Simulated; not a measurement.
C₂H₈BN: molecular dynamics (part 1 of 3)

The run: molecular dynamics of C₂H₈BN. Method and program: RKS PBE0/cc-pVDZ.

It belongs to a series of runs on one base structure; here: dynamics from the highest image of the converged band. Figures and captions count atoms from 1; the log counts them from 0 in places.

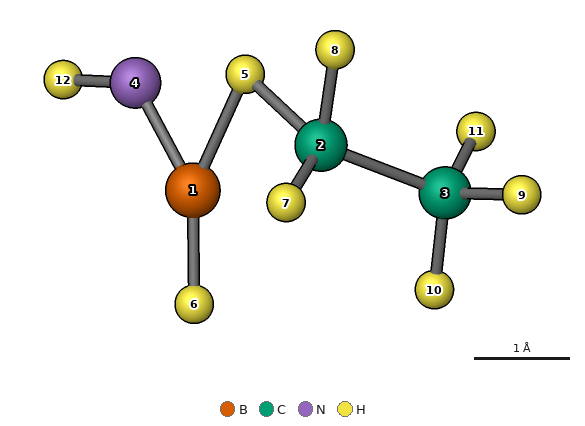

*The starting structure (ball-and-stick view, seen at a tilt; atoms are numbered from 1 in the order of the input).*

Bond lengths as drawn: B–H 1.21 to 1.40 Å, B–N 1.35 Å, C–C 1.52 Å, C–H 1.10 to 1.30 Å and H–N 1.02 Å.

Results in brief:

```csv
quantity,value
outcome,finished
mean temperature over the second half,1401 K
trajectory,"200 steps, 100 fs"
ensemble,nve
temperature in the input,300.0 K
time step,0.5 fs
potential energy (last step),−4365.6318 eV
mean-field energy (last step),−4365.6318 eV
largest force (length of the vector) (last step),4.618 eV/Å
hardware,"2 threads of Intel Xeon (Granite Rapids), 12 GiB of memory available, shared host"
wall time,3.3 min (CPU time 6.4 min)
peak memory,0.19 GiB
```

Notes:

So short a trajectory is not equilibrated.

Input:
```yaml
crystal:
  periodic: [false, false, false]
  atoms:
    - { symbol: B, position_ang: [-0.584863, 0.723283, 0.879784] }
    - { symbol: C, position_ang: [0.731036, -0.076746, -0.075741] }
    - { symbol: C, position_ang: [0.163067, -1.345655, -0.693512] }
    - { symbol: "N", position_ang: [-0.781321, 1.945334, 0.351896] }
    - { symbol: H, position_ang: [0.132036, 1.066012, -0.270483] }
    - { symbol: H, position_ang: [-0.980797, -0.054257, 1.712709] }
    - { symbol: H, position_ang: [1.377037, -0.253603, 0.798087] }
    - { symbol: H, position_ang: [1.412776, 0.427776, -0.795933] }
    - { symbol: H, position_ang: [0.961309, -2.027468, -1.02397] }
    - { symbol: H, position_ang: [-0.467292, -1.889765, 0.025705] }
    - { symbol: H, position_ang: [-0.463206, -1.110092, -1.567569] }
    - { symbol: H, position_ang: [-1.499881, 2.595078, 0.658826] }
basis:
  gaussian: { orbitals: cc-pVDZ }
hamiltonian:
  xc: pbe0
md:
  timestep: 0.5
  n_steps: 200
  ensemble: nve
  temperature: 300.0
  initial_velocities: maxwell_boltzmann
  seed: 5886
```

Launched with:
```bash
dft run input.yaml --threads 2 --pin off --max-ram 3072MiB --backend cpu --events-out ev --progress --plain --runs-dir out
```

The program's output:
```
Engine: dft, x86_64-unknown-linux-gnu
Functional definition: PBE0
  parameter a = 0.25
  parameter kappa = 0.804
  parameter beta = 0.06672455060314922
  exchange = (1 - a)*pbe_x(kappa = kappa, mu = beta*pi^2/3) + a*exact_x
  correlation = pbe_c(beta = beta)
1031 factors; integrals over basis functions are off by at most 2.7e-4 eV
mean field evaluation 1: about -4355.0905 eV, gradient 6.1e1 eV
mean field evaluation 2: about -4345.1524 eV, gradient 8.6e1 eV
mean field evaluation 4: about -4363.4818 eV, gradient 4.1e0 eV
mean field evaluation 8: about -4363.5236 eV, gradient 6.2e-2 eV
mean field -4363.52365014 eV, -160.3565364399 hartree, gradient 3.7e-5 eV, S^2 0.000000; 0 other end points of the search recorded, 0 dependent functions left out
the calculation of the forces begins
reference -4363.52367736 eV, -160.3565374402 hartree; 16, 16 occupied and 80, 80 virtual orbitals, 1031 factors
md step     0: t =     0.00 fs  T =   300.0 K  F+E_penalty+E_count = -4363.52365014 eV  E_kin = 0.387780 eV  conserved = -4363.13587014 eV  (24 SCF iters)
these checks for a lower state are left out or cut short: starts, cluster_reference, orbital_swaps, neighbouring_geometries, increment
1031 factors; integrals over basis functions are off by at most 2.6e-4 eV
mean field evaluation 16: about -4363.5056 eV, gradient 1.2e0 eV
mean field -4363.51169579 eV, -160.3560971256 hartree, gradient 4.9e-5 eV, S^2 0.000000; 0 other end points of the search recorded, 0 dependent functions left out
the calculation of the forces begins
reference -4363.51172299 eV, -160.3560981253 hartree; 16, 16 occupied and 80, 80 virtual orbitals, 1031 factors
md step     1: t =     0.50 fs  T =   291.0 K  F+E_penalty+E_count = -4363.51169579 eV  E_kin = 0.376184 eV  conserved = -4363.13551191 eV  (25 SCF iters)
[... from here on the SCF iterations and repeated set-up lines of each step are left out, up to the last step ...]
md step     2: t =     1.00 fs  T =   267.7 K  F+E_penalty+E_count = -4363.48083080 eV  E_kin = 0.346018 eV  conserved = -4363.13481259 eV  (26 SCF iters)
md step     3: t =     1.50 fs  T =   238.1 K  F+E_penalty+E_count = -4363.44175540 eV  E_kin = 0.307729 eV  conserved = -4363.13402636 eV  (26 SCF iters)
md step     4: t =     2.00 fs  T =   211.5 K  F+E_penalty+E_count = -4363.40673088 eV  E_kin = 0.273355 eV  conserved = -4363.13337613 eV  (25 SCF iters)
md step     5: t =     2.50 fs  T =   195.7 K  F+E_penalty+E_count = -4363.38598463 eV  E_kin = 0.252967 eV  conserved = -4363.13301739 eV  (25 SCF iters)
md step     6: t =     3.00 fs  T =   195.1 K  F+E_penalty+E_count = -4363.38518387 eV  E_kin = 0.252168 eV  conserved = -4363.13301539 eV  (25 SCF iters)
md step     7: t =     3.50 fs  T =   209.7 K  F+E_penalty+E_count = -4363.40438454 eV  E_kin = 0.271054 eV  conserved = -4363.13333034 eV  (25 SCF iters)
md step     8: t =     4.00 fs  T =   235.9 K  F+E_penalty+E_count = -4363.43869070 eV  E_kin = 0.304873 eV  conserved = -4363.13381807 eV  (25 SCF iters)
md step     9: t =     4.50 fs  T =   268.0 K  F+E_penalty+E_count = -4363.48061000 eV  E_kin = 0.346365 eV  conserved = -4363.13424471 eV  (24 SCF iters)
md step    10: t =     5.00 fs  T =   301.3 K  F+E_penalty+E_count = -4363.52383515 eV  E_kin = 0.389513 eV  conserved = -4363.13432223 eV  (25 SCF iters)
md step    11: t =     5.50 fs  T =   335.8 K  F+E_penalty+E_count = -4363.56778947 eV  E_kin = 0.433991 eV  conserved = -4363.13379863 eV  (25 SCF iters)
md step    12: t =     6.00 fs  T =   378.1 K  F+E_penalty+E_count = -4363.62139741 eV  E_kin = 0.488758 eV  conserved = -4363.13263916 eV  (24 SCF iters)
md step    13: t =     6.50 fs  T =   442.6 K  F+E_penalty+E_count = -4363.70336018 eV  E_kin = 0.572150 eV  conserved = -4363.13121030 eV  (25 SCF iters)
md step    14: t =     7.00 fs  T =   546.4 K  F+E_penalty+E_count = -4363.83647895 eV  E_kin = 0.706251 eV  conserved = -4363.13022819 eV  (25 SCF iters)
md step    15: t =     7.50 fs  T =   701.5 K  F+E_penalty+E_count = -4364.03712783 eV  E_kin = 0.906761 eV  conserved = -4363.13036686 eV  (24 SCF iters)
md step    16: t =     8.00 fs  T =   908.1 K  F+E_penalty+E_count = -4364.30564275 eV  E_kin = 1.173812 eV  conserved = -4363.13183079 eV  (24 SCF iters)
md step    17: t =     8.50 fs  T =  1152.3 K  F+E_penalty+E_count = -4364.62365371 eV  E_kin = 1.489448 eV  conserved = -4363.13420578 eV  (24 SCF iters)
md step    18: t =     9.00 fs  T =  1411.0 K  F+E_penalty+E_count = -4364.96031301 eV  E_kin = 1.823828 eV  conserved = -4363.13648515 eV  (23 SCF iters)
md step    19: t =     9.50 fs  T =  1662.4 K  F+E_penalty+E_count = -4365.28624776 eV  E_kin = 2.148789 eV  conserved = -4363.13745875 eV  (24 SCF iters)
md step    20: t =    10.00 fs  T =  1896.5 K  F+E_penalty+E_count = -4365.58858601 eV  E_kin = 2.451437 eV  conserved = -4363.13714902 eV  (23 SCF iters)
md step    21: t =    10.50 fs  T =  2112.9 K  F+E_penalty+E_count = -4365.86900556 eV  E_kin = 2.731194 eV  conserved = -4363.13781135 eV  (23 SCF iters)
md step    22: t =    11.00 fs  T =  2301.4 K  F+E_penalty+E_count = -4366.11601789 eV  E_kin = 2.974830 eV  conserved = -4363.14118794 eV  (23 SCF iters)
md step    23: t =    11.50 fs  T =  2430.0 K  F+E_penalty+E_count = -4366.28618390 eV  E_kin = 3.140968 eV  conserved = -4363.14521614 eV  (23 SCF iters)
md step    24: t =    12.00 fs  T =  2463.1 K  F+E_penalty+E_count = -4366.33039345 eV  E_kin = 3.183766 eV  conserved = -4363.14662763 eV  (23 SCF iters)
md step    25: t =    12.50 fs  T =  2389.8 K  F+E_penalty+E_count = -4366.23396301 eV  E_kin = 3.089066 eV  conserved = -4363.14489655 eV  (23 SCF iters)
md step    26: t =    13.00 fs  T =  2229.4 K  F+E_penalty+E_count = -4366.02343658 eV  E_kin = 2.881749 eV  conserved = -4363.14168723 eV  (23 SCF iters)
md step    27: t =    13.50 fs  T =  2016.6 K  F+E_penalty+E_count = -4365.74522453 eV  E_kin = 2.606633 eV  conserved = -4363.13859175 eV  (24 SCF iters)
md step    28: t =    14.00 fs  T =  1785.5 K  F+E_penalty+E_count = -4365.44414510 eV  E_kin = 2.307881 eV  conserved = -4363.13626450 eV  (24 SCF iters)
md step    29: t =    14.50 fs  T =  1562.5 K  F+E_penalty+E_count = -4365.15435468 eV  E_kin = 2.019716 eV  conserved = -4363.13463829 eV  (24 SCF iters)
md step    30: t =    15.00 fs  T =  1366.8 K  F+E_penalty+E_count = -4364.90020104 eV  E_kin = 1.766780 eV  conserved = -4363.13342068 eV  (24 SCF iters)
md step    31: t =    15.50 fs  T =  1212.9 K  F+E_penalty+E_count = -4364.70028322 eV  E_kin = 1.567856 eV  conserved = -4363.13242729 eV  (24 SCF iters)
md step    32: t =    16.00 fs  T =  1112.5 K  F+E_penalty+E_count = -4364.56978857 eV  E_kin = 1.438044 eV  conserved = -4363.13174413 eV  (24 SCF iters)
md step    33: t =    16.50 fs  T =  1073.4 K  F+E_penalty+E_count = -4364.51909682 eV  E_kin = 1.387503 eV  conserved = -4363.13159393 eV  (24 SCF iters)
md step    34: t =    17.00 fs  T =  1097.5 K  F+E_penalty+E_count = -4364.55067363 eV  E_kin = 1.418601 eV  conserved = -4363.13207245 eV  (24 SCF iters)
md step    35: t =    17.50 fs  T =  1179.6 K  F+E_penalty+E_count = -4364.65786089 eV  E_kin = 1.524763 eV  conserved = -4363.13309782 eV  (23 SCF iters)
md step    36: t =    18.00 fs  T =  1308.5 K  F+E_penalty+E_count = -4364.82609830 eV  E_kin = 1.691419 eV  conserved = -4363.13467891 eV  (23 SCF iters)
md step    37: t =    18.50 fs  T =  1466.4 K  F+E_penalty+E_count = -4365.03272348 eV  E_kin = 1.895471 eV  conserved = -4363.13725240 eV  (23 SCF iters)
md step    38: t =    19.00 fs  T =  1624.1 K  F+E_penalty+E_count = -4365.24097941 eV  E_kin = 2.099299 eV  conserved = -4363.14168002 eV  (23 SCF iters)
md step    39: t =    19.50 fs  T =  1733.5 K  F+E_penalty+E_count = -4365.38923293 eV  E_kin = 2.240725 eV  conserved = -4363.14850776 eV  (23 SCF iters)
md step    40: t =    20.00 fs  T =  1727.5 K  F+E_penalty+E_count = -4365.38852170 eV  E_kin = 2.232935 eV  conserved = -4363.15558698 eV  (24 SCF iters)
md step    41: t =    20.50 fs  T =  1554.7 K  F+E_penalty+E_count = -4365.16424468 eV  E_kin = 2.009667 eV  conserved = -4363.15457780 eV  (23 SCF iters)
md step    42: t =    21.00 fs  T =  1270.7 K  F+E_penalty+E_count = -4364.77923532 eV  E_kin = 1.642549 eV  conserved = -4363.13668603 eV  (24 SCF iters)
md step    43: t =    21.50 fs  T =  1087.8 K  F+E_penalty+E_count = -4364.52421616 eV  E_kin = 1.406107 eV  conserved = -4363.11810955 eV  (24 SCF iters)
md step    44: t =    22.00 fs  T =  1186.0 K  F+E_penalty+E_count = -4364.66128343 eV  E_kin = 1.533053 eV  conserved = -4363.12823026 eV  (24 SCF iters)
md step    45: t =    22.50 fs  T =  1469.9 K  F+E_penalty+E_count = -4365.05033538 eV  E_kin = 1.900033 eV  conserved = -4363.15030262 eV  (24 SCF iters)
md step    46: t =    23.00 fs  T =  1702.4 K  F+E_penalty+E_count = -4365.35763566 eV  E_kin = 2.200458 eV  conserved = -4363.15717763 eV  (23 SCF iters)
md step    47: t =    23.50 fs  T =  1767.0 K  F+E_penalty+E_count = -4365.43601310 eV  E_kin = 2.284031 eV  conserved = -4363.15198179 eV  (23 SCF iters)
md step    48: t =    24.00 fs  T =  1686.7 K  F+E_penalty+E_count = -4365.32543924 eV  E_kin = 2.180268 eV  conserved = -4363.14517082 eV  (24 SCF iters)
md step    49: t =    24.50 fs  T =  1524.3 K  F+E_penalty+E_count = -4365.11109452 eV  E_kin = 1.970288 eV  conserved = -4363.14080691 eV  (24 SCF iters)
md step    50: t =    25.00 fs  T =  1327.2 K  F+E_penalty+E_count = -4364.85414517 eV  E_kin = 1.715525 eV  conserved = -4363.13862023 eV  (24 SCF iters)
md step    51: t =    25.50 fs  T =  1123.1 K  F+E_penalty+E_count = -4364.58868977 eV  E_kin = 1.451687 eV  conserved = -4363.13700232 eV  (24 SCF iters)
md step    52: t =    26.00 fs  T =   934.7 K  F+E_penalty+E_count = -4364.34261566 eV  E_kin = 1.208131 eV  conserved = -4363.13448509 eV  (24 SCF iters)
md step    53: t =    26.50 fs  T =   794.1 K  F+E_penalty+E_count = -4364.15736202 eV  E_kin = 1.026424 eV  conserved = -4363.13093775 eV  (24 SCF iters)
md step    54: t =    27.00 fs  T =   742.5 K  F+E_penalty+E_count = -4364.08788946 eV  E_kin = 0.959699 eV  conserved = -4363.12819055 eV  (24 SCF iters)
md step    55: t =    27.50 fs  T =   809.7 K  F+E_penalty+E_count = -4364.17516493 eV  E_kin = 1.046572 eV  conserved = -4363.12859266 eV  (24 SCF iters)
md step    56: t =    28.00 fs  T =   990.2 K  F+E_penalty+E_count = -4364.41249429 eV  E_kin = 1.279902 eV  conserved = -4363.13259215 eV  (24 SCF iters)
md step    57: t =    28.50 fs  T =  1237.6 K  F+E_penalty+E_count = -4364.73871326 eV  E_kin = 1.599758 eV  conserved = -4363.13895504 eV  (24 SCF iters)
md step    58: t =    29.00 fs  T =  1477.2 K  F+E_penalty+E_count = -4365.05643404 eV  E_kin = 1.909433 eV  conserved = -4363.14700101 eV  (24 SCF iters)
md step    59: t =    29.50 fs  T =  1617.7 K  F+E_penalty+E_count = -4365.24730757 eV  E_kin = 2.091035 eV  conserved = -4363.15627210 eV  (24 SCF iters)
md step    60: t =    30.00 fs  T =  1570.6 K  F+E_penalty+E_count = -4365.19165633 eV  E_kin = 2.030173 eV  conserved = -4363.16148361 eV  (24 SCF iters)
md step    61: t =    30.50 fs  T =  1324.0 K  F+E_penalty+E_count = -4364.86048859 eV  E_kin = 1.711397 eV  conserved = -4363.14909145 eV  (24 SCF iters)
md step    62: t =    31.00 fs  T =  1061.5 K  F+E_penalty+E_count = -4364.49181945 eV  E_kin = 1.372124 eV  conserved = -4363.11969584 eV  (24 SCF iters)
md step    63: t =    31.50 fs  T =  1084.6 K  F+E_penalty+E_count = -4364.51654921 eV  E_kin = 1.401911 eV  conserved = -4363.11463825 eV  (24 SCF iters)
md step    64: t =    32.00 fs  T =  1440.8 K  F+E_penalty+E_count = -4365.00467893 eV  E_kin = 1.862325 eV  conserved = -4363.14235416 eV  (23 SCF iters)
md step    65: t =    32.50 fs  T =  1858.7 K  F+E_penalty+E_count = -4365.56203215 eV  E_kin = 2.402594 eV  conserved = -4363.15943772 eV  (23 SCF iters)
md step    66: t =    33.00 fs  T =  2114.1 K  F+E_penalty+E_count = -4365.88932952 eV  E_kin = 2.732711 eV  conserved = -4363.15661849 eV  (23 SCF iters)
md step    67: t =    33.50 fs  T =  2184.3 K  F+E_penalty+E_count = -4365.97150493 eV  E_kin = 2.823399 eV  conserved = -4363.14810555 eV  (23 SCF iters)
md step    68: t =    34.00 fs  T =  2138.4 K  F+E_penalty+E_count = -4365.90576607 eV  E_kin = 2.764108 eV  conserved = -4363.14165845 eV  (23 SCF iters)
md step    69: t =    34.50 fs  T =  2041.9 K  F+E_penalty+E_count = -4365.77748474 eV  E_kin = 2.639392 eV  conserved = -4363.13809321 eV  (23 SCF iters)
md step    70: t =    35.00 fs  T =  1933.9 K  F+E_penalty+E_count = -4365.63596996 eV  E_kin = 2.499704 eV  conserved = -4363.13626622 eV  (23 SCF iters)
md step    71: t =    35.50 fs  T =  1834.2 K  F+E_penalty+E_count = -4365.50611497 eV  E_kin = 2.370891 eV  conserved = -4363.13522356 eV  (24 SCF iters)
md step    72: t =    36.00 fs  T =  1753.6 K  F+E_penalty+E_count = -4365.40123136 eV  E_kin = 2.266649 eV  conserved = -4363.13458236 eV  (24 SCF iters)
md step    73: t =    36.50 fs  T =  1697.9 K  F+E_penalty+E_count = -4365.32896372 eV  E_kin = 2.194661 eV  conserved = -4363.13430255 eV  (24 SCF iters)
md step    74: t =    37.00 fs  T =  1669.5 K  F+E_penalty+E_count = -4365.29235711 eV  E_kin = 2.157973 eV  conserved = -4363.13438440 eV  (24 SCF iters)
md step    75: t =    37.50 fs  T =  1667.2 K  F+E_penalty+E_count = -4365.28984495 eV  E_kin = 2.155032 eV  conserved = -4363.13481329 eV  (25 SCF iters)
md step    76: t =    38.00 fs  T =  1685.9 K  F+E_penalty+E_count = -4365.31500516 eV  E_kin = 2.179254 eV  conserved = -4363.13575166 eV  (24 SCF iters)
md step    77: t =    38.50 fs  T =  1714.5 K  F+E_penalty+E_count = -4365.35387460 eV  E_kin = 2.216181 eV  conserved = -4363.13769387 eV  (24 SCF iters)
md step    78: t =    39.00 fs  T =  1730.6 K  F+E_penalty+E_count = -4365.37822208 eV  E_kin = 2.236922 eV  conserved = -4363.14130022 eV  (24 SCF iters)
md step    79: t =    39.50 fs  T =  1695.6 K  F+E_penalty+E_count = -4365.33817625 eV  E_kin = 2.191691 eV  conserved = -4363.14648501 eV  (24 SCF iters)
md step    80: t =    40.00 fs  T =  1561.7 K  F+E_penalty+E_count = -4365.16891597 eV  E_kin = 2.018716 eV  conserved = -4363.15019964 eV  (24 SCF iters)
md step    81: t =    40.50 fs  T =  1312.6 K  F+E_penalty+E_count = -4364.84167869 eV  E_kin = 1.696664 eV  conserved = -4363.14501511 eV  (24 SCF iters)
md step    82: t =    41.00 fs  T =  1033.1 K  F+E_penalty+E_count = -4364.46380850 eV  E_kin = 1.335383 eV  conserved = -4363.12842550 eV  (25 SCF iters)
md step    83: t =    41.50 fs  T =   900.6 K  F+E_penalty+E_count = -4364.28338437 eV  E_kin = 1.164124 eV  conserved = -4363.11926066 eV  (24 SCF iters)
md step    84: t =    42.00 fs  T =   999.2 K  F+E_penalty+E_count = -4364.42439599 eV  E_kin = 1.291592 eV  conserved = -4363.13280355 eV  (24 SCF iters)
md step    85: t =    42.50 fs  T =  1198.1 K  F+E_penalty+E_count = -4364.69818381 eV  E_kin = 1.548688 eV  conserved = -4363.14949615 eV  (24 SCF iters)
md step    86: t =    43.00 fs  T =  1312.6 K  F+E_penalty+E_count = -4364.84971355 eV  E_kin = 1.696685 eV  conserved = -4363.15302899 eV  (24 SCF iters)
md step    87: t =    43.50 fs  T =  1274.3 K  F+E_penalty+E_count = -4364.79501191 eV  E_kin = 1.647144 eV  conserved = -4363.14786757 eV  (24 SCF iters)
md step    88: t =    44.00 fs  T =  1118.2 K  F+E_penalty+E_count = -4364.58668236 eV  E_kin = 1.445415 eV  conserved = -4363.14126732 eV  (24 SCF iters)
md step    89: t =    44.50 fs  T =   910.4 K  F+E_penalty+E_count = -4364.31285908 eV  E_kin = 1.176789 eV  conserved = -4363.13607041 eV  (24 SCF iters)
md step    90: t =    45.00 fs  T =   708.5 K  F+E_penalty+E_count = -4364.04851996 eV  E_kin = 0.915791 eV  conserved = -4363.13272928 eV  (24 SCF iters)
md step    91: t =    45.50 fs  T =   551.2 K  F+E_penalty+E_count = -4363.84360455 eV  E_kin = 0.712464 eV  conserved = -4363.13114091 eV  (24 SCF iters)
md step    92: t =    46.00 fs  T =   457.6 K  F+E_penalty+E_count = -4363.72247736 eV  E_kin = 0.591523 eV  conserved = -4363.13095476 eV  (25 SCF iters)
md step    93: t =    46.50 fs  T =   430.9 K  F+E_penalty+E_count = -4363.68849335 eV  E_kin = 0.556953 eV  conserved = -4363.13153991 eV  (25 SCF iters)
md step    94: t =    47.00 fs  T =   464.8 K  F+E_penalty+E_count = -4363.73307361 eV  E_kin = 0.600815 eV  conserved = -4363.13225877 eV  (25 SCF iters)
md step    95: t =    47.50 fs  T =   551.1 K  F+E_penalty+E_count = -4363.84513086 eV  E_kin = 0.712303 eV  conserved = -4363.13282771 eV  (24 SCF iters)
md step    96: t =    48.00 fs  T =   682.4 K  F+E_penalty+E_count = -4364.01553346 eV  E_kin = 0.882084 eV  conserved = -4363.13344920 eV  (24 SCF iters)
md step    97: t =    48.50 fs  T =   850.8 K  F+E_penalty+E_count = -4364.23444964 eV  E_kin = 1.099681 eV  conserved = -4363.13476818 eV  (24 SCF iters)
md step    98: t =    49.00 fs  T =  1040.1 K  F+E_penalty+E_count = -4364.48224497 eV  E_kin = 1.344460 eV  conserved = -4363.13778512 eV  (24 SCF iters)
md step    99: t =    49.50 fs  T =  1216.6 K  F+E_penalty+E_count = -4364.71601600 eV  E_kin = 1.572548 eV  conserved = -4363.14346841 eV  (24 SCF iters)
md step   100: t =    50.00 fs  T =  1321.9 K  F+E_penalty+E_count = -4364.85962187 eV  E_kin = 1.708639 eV  conserved = -4363.15098294 eV  (24 SCF iters)
md step   101: t =    50.50 fs  T =  1293.3 K  F+E_penalty+E_count = -4364.82546017 eV  E_kin = 1.671776 eV  conserved = -4363.15368368 eV  (24 SCF iters)
```
